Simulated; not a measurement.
# BeSnC: one candidate structure

Aim: relax BeSnC from this start, EuAgBi type (P6_3/mmc, No. 194), and see where it ends.

Computed with an electronic-structure code (DFT PBE, scalar-relativistic, plane waves, PAW, unless a step's input says otherwise).

### Step 1. Starting point

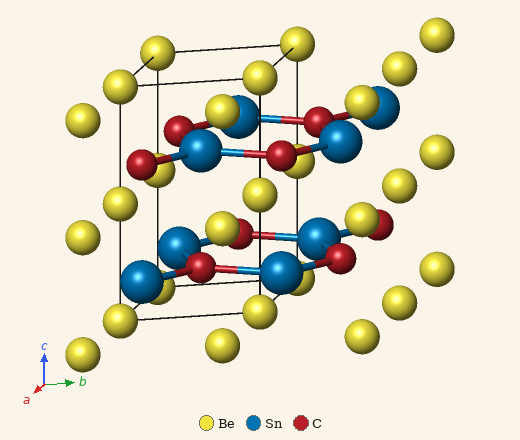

The starting structure, seen slightly off an axis (beryllium yellow, tin blue, carbon red). 2×2×1 cells are drawn. Atoms on the faces are drawn again on the opposite ones.

Structure file:

```cif
data_structure
_symmetry_space_group_name_H-M 'P 1'
_symmetry_Int_Tables_number 1
_cell_length_a 3.8518
_cell_length_b 3.8518
_cell_length_c 6.4280
_cell_angle_alpha 90.000
_cell_angle_beta 90.000
_cell_angle_gamma 120.000
_cell_volume 82.59
loop_
_atom_site_label
_atom_site_type_symbol
_atom_site_fract_x
_atom_site_fract_y
_atom_site_fract_z
_atom_site_occupancy
Be1 Be 0.00000 0.00000 0.00000 1
Be2 Be 0.00000 0.00000 0.50000 1
Sn1 Sn 0.33333 0.66667 0.75000 1
Sn2 Sn 0.66667 0.33333 0.25000 1
C1 C 0.33333 0.66667 0.25000 1
C2 C 0.66667 0.33333 0.75000 1
```

### Step 2. Probe: one point at the start

input.yaml reads:

```yaml
crystal:
  lattice:
    - [3.8517724131, 0.0, 0.0]
    - [-1.9258862065, 3.3357327593, 0.0]
    - [0.0, 0.0, 6.4280426988]
  atoms:
    - { symbol: Be, position: [0.0, 0.0, 0.0] }
    - { symbol: Be, position: [0.0, 0.0, 0.5] }
    - { symbol: Sn, position: [0.3333333333, 0.6666666667, 0.75] }
    - { symbol: Sn, position: [0.6666666667, 0.3333333333, 0.25] }
    - { symbol: C, position: [0.3333333333, 0.6666666667, 0.25] }
    - { symbol: C, position: [0.6666666667, 0.3333333333, 0.75] }
basis:
  ecutwfc: 420
kpoints:
  mp_grid: { grid: [6, 6, 4] }
hamiltonian:
  xc: pbe
scf:
  occupations: { method: gaussian, width: 0.1 }
  lower_state_search: "off"
output:
  forces: true
  stress: true
  eigenvalues: true
```

Launch:

```bash
> dft run input.yaml --threads 1 --pin off --max-ram 2560MiB --backend cpu --events-out ev --progress --plain --runs-dir out
```

Output (excerpt; [...] marks lines left out):

```text
[...]
SCF converged after 7 iterations
Free energy (F): -12724.893265 eV
[...]
E sigma→0 (E₀):  -12724.886179 eV
Entropy (-TS):   -0.014172 eV (-2.362 meV/atom)
Fermi energy:    11.011734 eV
[...]
--- Forces (eV/Å), atoms counted from 1 ---
  atom   1  Be    -0.00000000    -0.00000000     0.00000000
  atom   2  Be    -0.00000000     0.00000000    -0.00000000
  atom   3  Sn    -0.00000000    -0.00000000    -0.00000000
  atom   4  Sn     0.00000000     0.00000000     0.00000000
  atom   5  C      0.00000000     0.00000000    -0.00000000
  atom   6  C     -0.00000000    -0.00000000     0.00000000
[...]
--- Stress (GPa, compression-positive) ---
        9.888732      -0.000000       0.000000
        0.000000       9.888732       0.000000
        0.000000       0.000000       4.941283
  P = ⅓ Tr σ = 8.2396 GPa (82.396 kbar)
--- Band table (eV; the first three rows and the last of 21) ---
  k-point 0: bands = ["-10.9998", "-10.9809", "-10.9397", "-10.9397", "-10.9347", "-10.9347", "-10.9019", "-10.9019", "-10.8779", "-10.8779", "-3.1974", "-1.6178", "3.4695", "8.0448", "8.1426", "8.1426", "8.3466", "8.7511", "8.7511", "9.1482", "11.4474", "11.4474", "13.9481", "14.1119", [...]
[...]
```

Run time: 3.1 s. Hardware: 1 thread of Arm Neoverse V2, shared host; peak memory 0.34 GiB.

Read-out: pressure 8.2 GPa, largest force 0.00 eV/Å, gap on this mesh none (metal). Stress or forces are large, so a loose relaxation on a coarse mesh comes first.

(Continued in part 2 of 3.)
